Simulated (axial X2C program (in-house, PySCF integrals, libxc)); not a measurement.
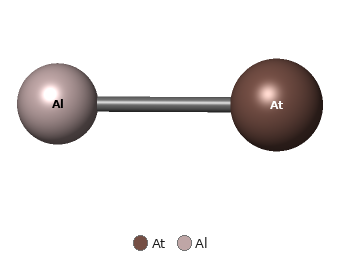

**Figure 1.** The molecule at the reference distance of 2.888 Å.

Relativistic diatomic calculation, with input and output: AtAl⁻

- system: AtAl⁻, single determinant with Ω = 1/2.
- method: LDA, two-component X2C with atomic mean-field Coulomb and Gaunt terms, At dyall-acv3z, Al dyall-av3z (cores contracted) (axial X2C program (in-house, PySCF integrals, libxc))

Key numbers:

- outcome: converged; a filled level lies above zero
- bond length rₑ: 2.825 Å
- ωₑ: 202.4 cm⁻¹
- energy at the minimum: −23113.49004 hartree
- depth below the fragments: 1.51 eV
- hardware: 1 thread of Arm Neoverse V2, 24 GiB of memory available, shared host
- wall time: 3.7 s
- peak memory: 0.78 GiB

Notes:

The highest filled level (LDA, up to 1.34 eV) lies above zero. That is common for anions, where the functional's self-interaction leaves the outer electrons unbound; only the finite basis holds them, so such levels depend on it. Caveats: 5 of the 10 points asked for were kept.

Input:
```
{"zs": [85, 13], "q": -1, "bas": ["dyall-acv3z", "dyall-av3z"], "levels": ["PBE0", "HF", "LDA"], "cc": true, "r0": 2.73, "thr": -1.0, "nmax": 90, "npts": 10, "nst": 2, "ntry": 6}
```

The line is the task of a batch: nuclear charges, charge, bases, the levels to run, a first guess of the distance and further settings. This report covers LDA with spin-orbit coupling. The log is that of the reference distance 2.888 Å.

The run was one of a batch that the task file lists, launched with:
```bash
python <driver script> task.json out
```

Output:
```
two-component X2C + atomic mean field  LDA
basis functions 229  fitting functions 1256  grid points 5083
iter        total energy     max residual
   1     -23113.467988165     3.00e+00
   2     -23113.489225713     3.09e-02
   3     -23113.489640946     6.26e-02
   4     -23113.489691497     8.33e-03
   5     -23113.489773517     1.68e-02
   6     -23113.489788297     2.08e-03
   7     -23113.489796280     4.84e-03
   8     -23113.489796893     4.61e-04
   9     -23113.489797675     1.15e-03
  10     -23113.489797721     2.62e-04
  11     -23113.489797729     7.33e-05
  12     -23113.489797730     4.93e-05
  13     -23113.489797731     4.63e-05
  14     -23113.489797731     6.08e-06
converged
one-electron -31965.26509939  Coulomb 9097.91436771  exact exchange 0.00000000  xc functional -425.61292100  nuclear repulsion 202.47258243  atomic mean-field constant -22.99872749
```

The points of the curve:

```
R (Å)    E (hartree)  dipole (D; origin at the first atom, positive when the second is positive)  highest filled (eV)  lowest empty (eV)
2.715  −23113.489114                                                                       −9.09                 1.34               1.46
2.801  −23113.490010                                                                       −8.80                 1.30               1.41
2.888  −23113.489798                                                                       −8.53                 1.26               1.37
2.989  −23113.488593                                                                       −8.22                 1.21               1.31
3.090  −23113.486665                                                                       −7.94                 1.16               1.24
```

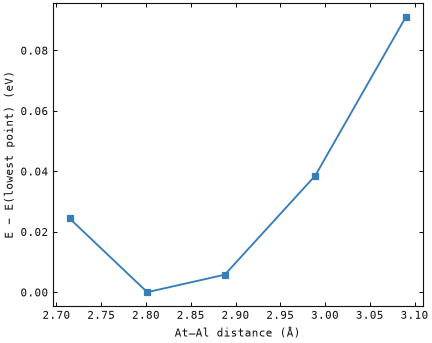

**Figure 2.** Energy at 5 bond lengths, for one set of occupations held fixed; the line joins the points. A polynomial of degree 3 through 5 points gives rₑ = 2.825 Å, ωₑ = 202.4 cm⁻¹ and Bₑ = 0.08833 cm⁻¹. The minimum lies 1.51 eV below At⁻ + Al, each computed as one determinant at the same level.

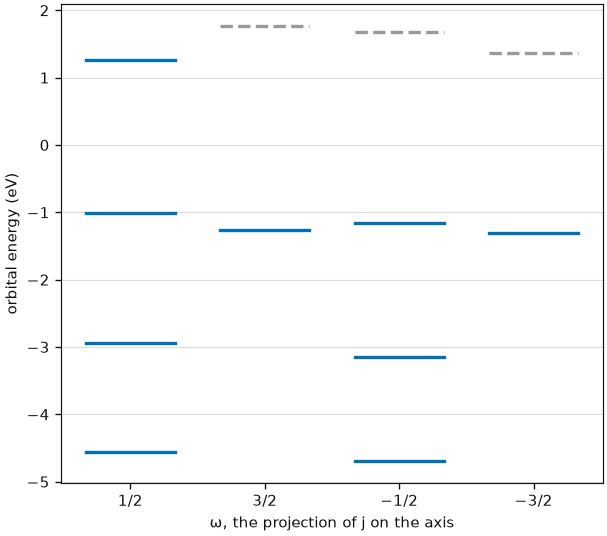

**Figure 3.** Orbital energies near the frontier at 2.89 Å, filled (solid) and empty (dashed). The highest filled spinor (1/2; 82 % Al p, 8 % At d) lies at 1.26 eV, the lowest empty one (−3/2; 78 % Al p, 9 % At d) at 1.37 eV. A filled level above zero is held only by the finite basis .
